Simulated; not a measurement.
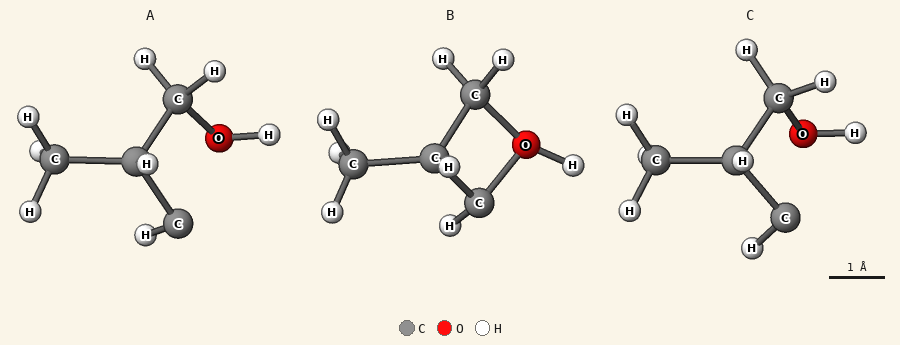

3 geometries from one relaxation of C$_{4}$H$_{8}$O, in shuffled order. Style: ball-and-stick. Shown at a tilt.

The run prepares an end point of a later path (hydrogen shift) calculation, from a guessed geometry.

Method: RKS B3LYP-D4/def2-SVP. Settings: no spin polarisation; force threshold 0.02 eV/Å; at most 50 steps.

Question: Order the frames from highest to lowest energy.

Answer: B, A, C. They are steps 0, 4, 17, at +47.2 kcal/mol, +1.97 kcal/mol relative to the last. The energy falls by 47.2 kcal/mol in 17 geometry steps. Largest force component: 3.8 eV/Å at the start, 0.019 eV/Å at the end. An H atom moves most after the best rigid fit: 0.74 Å. Largest moves by element: H 0.74 Å, O 0.69 Å, C 0.49 Å. Near-neighbour distances that change, for instance: C–O 1.414 → 1.982 Å, C–H 1.023 → 1.102 Å, C–H 1.140 → 1.102 Å, C–H 1.082 → 1.113 Å. Bonds break: C–O (1.41 → 1.98 Å). Among the angles between lasting bonds that change: C–O–H 158.7° → 109.7°, C–C–C 82.9° → 92.7°, C–C–H 116.1° → 107.7°. Groups turn about C–C by about 40°. Cost: 69 s on 2 threads of Intel(R) Xeon(R) Platinum 8488C (Sapphire Rapids) (shared host), peak memory 0.27 GiB.
